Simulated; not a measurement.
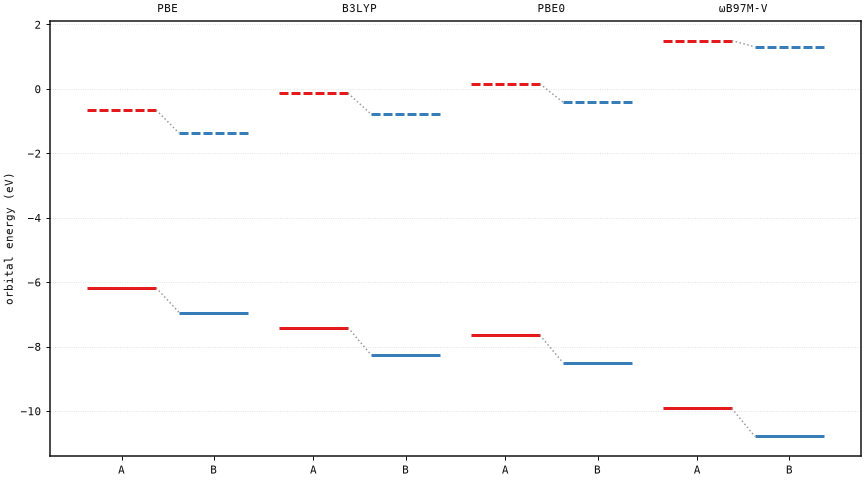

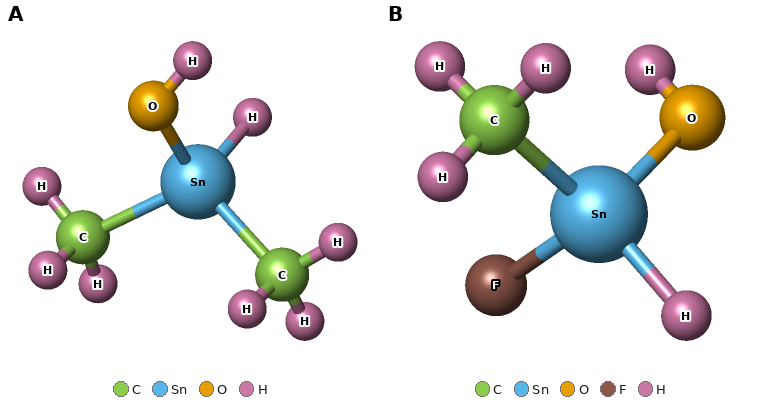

One change: A, C₂H₈OSn (SMILES [CH3][SnH]([CH3])[OH]), becomes B, CH₅FOSn (SMILES [CH3][Sn@H]([OH])[F]). CH₃ on Sn is replaced by F. HOMO (solid) and LUMO (dashed) computed in def2-TZVPP at PBE0-D4/def2-TZVP geometries, both minima by their frequencies, gas phase. Empty levels above zero depend strongly on the basis.

**What does the change do to HOMO and LUMO?**

PBE: the HOMO falls by 0.77 eV, the LUMO falls by 0.72 eV, and the separation goes from 5.52 to 5.57 eV. B3LYP: the HOMO falls by 0.85 eV, the LUMO falls by 0.65 eV, and the separation goes from 7.28 to 7.47 eV. PBE0: the HOMO falls by 0.85 eV, the LUMO falls by 0.57 eV, and the separation goes from 7.80 to 8.09 eV. ωB97M-V: the HOMO falls by 0.87 eV, the LUMO falls by 0.20 eV, and the separation goes from 11.42 to 12.09 eV.

**Do the functionals agree on the effect?**

They agree on the direction for both levels; the HOMO shift lies between −0.87 and −0.77 eV and the LUMO shift between −0.72 and −0.20 eV, while the separations themselves differ by up to 6.5 eV between functionals.

Caveats: core potentials past krypton; spin-orbit coupling is left out, and with Sn it can shift these values.
